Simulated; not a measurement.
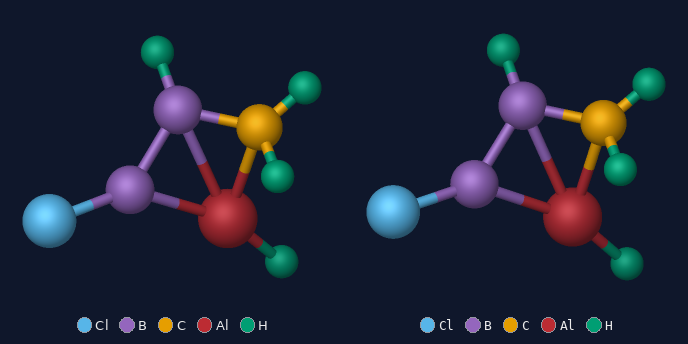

Two views of one molecule.

Computed geometry: PBE0-D4/def2-TZVP optimisation.

Question: Give the formula.

Answer: CH4AlB2Cl, 9 atoms: 1 carbon, 4 hydrogen, 1 aluminium, 2 boron and 1 chlorine.

Question: Which point group does it belong to?

Answer: C1.

Question: How many sets of symmetry-equivalent atoms are there?

Answer: 9: 1 Cl, 1 B, 1 B, 1 C, 1 Al, 1 H, 1 H, 1 H, 1 H.

Question: How many bonds of each kind are drawn?

Answer: 2 Al–B, 2 C–H, 1 B–Cl, 1 B–B, 1 C–Al, 1 C–B, 1 Al–H, 1 B–H. Sticks follow a distance rule.

More results for the same structure follow; atom numbers are the same in all pictures, views and colours differ.

**Geometry**

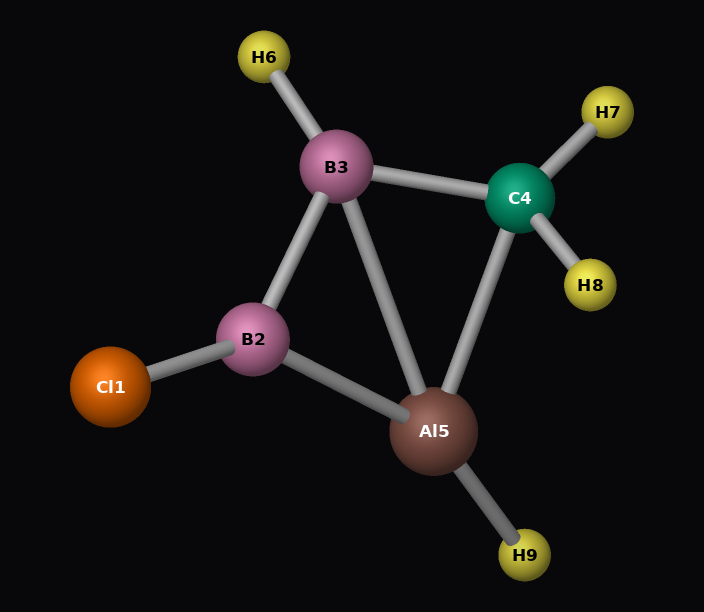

Numbered structure.

Estimate the angles Cl1–B2–Al5, B2–B3–H6, B2–Al5–B3, B2–Al5–H9, B3–C4–Al5, B3–C4–H7, B3–C4–H8, B3–Al5–C4, B3–Al5–H9, C4–B3–Al5, Al5–B3–H6, Al5–C4–H8.

| angle | degrees |
| --- | --- |
| Cl1–B2–Al5 | 146.6 |
| B2–B3–H6 | 127.4 |
| B2–Al5–B3 | 43.9 |
| B2–Al5–H9 | 159.6 |
| B3–C4–Al5 | 81.8 |
| B3–C4–H7 | 126.4 |
| B3–C4–H8 | 118.8 |
| B3–Al5–C4 | 39.5 |
| B3–Al5–H9 | 152.9 |
| C4–B3–Al5 | 58.7 |
| Al5–B3–H6 | 132.5 |
| Al5–C4–H8 | 74.2 |

**Dipole moment**

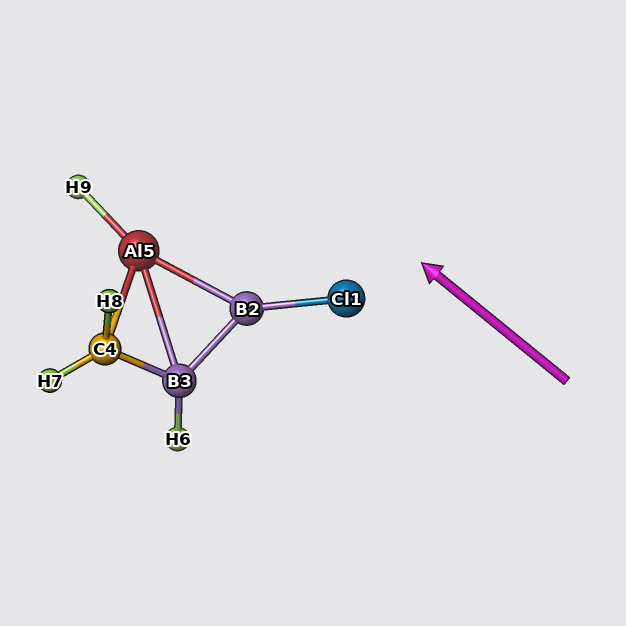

The arrow beside the molecule shows the direction of the dipole moment, from the negative to the positive end (its length means nothing). Method: RKS B3LYP-D4/def2-TZVPP.

Question: How large is the dipole moment?

Answer: 1.51 D; it points from the side of Cl1 to the side of H9 (the outermost atoms at the two ends).

**Vibrations**

Harmonic vibrations computed with RKS PBE0-D4/def2-TZVP at a stationary point of the same level.

Question: How many vibrational modes are there, and where do they lie?

Answer: 21 modes: 130, 208, 287, 333, 402, 456, 468, 514, 558, 683, 767, 857, 893, 1004, 1089, 1182, 1438, 1919, 2591, 2776, 3200 cm⁻¹.

**Charges**

The questions are on Mulliken charges. Properties computed with RKS ωB97M-V/def2-TZVPP.

List the Mulliken charges.

| atom | value (e) |
| --- | --- |
| Cl1 | −0.07 |
| B2 | −0.04 |
| B3 | −0.04 |
| C4 | −0.37 |
| Al5 | 0.25 |
| H6 | 0.08 |
| H7 | 0.11 |
| H8 | 0.15 |
| H9 | −0.07 |

Mulliken values depend strongly on the basis set and can even reverse the polarity of a bond.

Wall time of the runs with 9 atoms in the input: B3LYP-D4/def2-TZVPP single point, 6 s; wB97M-V/def2-TZVPP single point, 16 s; PBE0-D4/def2-TZVP relaxation, 29 s; PBE0-D4/def2-TZVP vibrational analysis, 2.5 min. They ran on 2 threads of Intel Xeon Platinum 8581C. Launch command: `dft run in.yaml --threads 2 --pin off --events-out ev --progress --plain --max-ram 4352MiB`. This isn't a like-for-like benchmark. The hosts were shared, so the times are rough. The program was a development build.
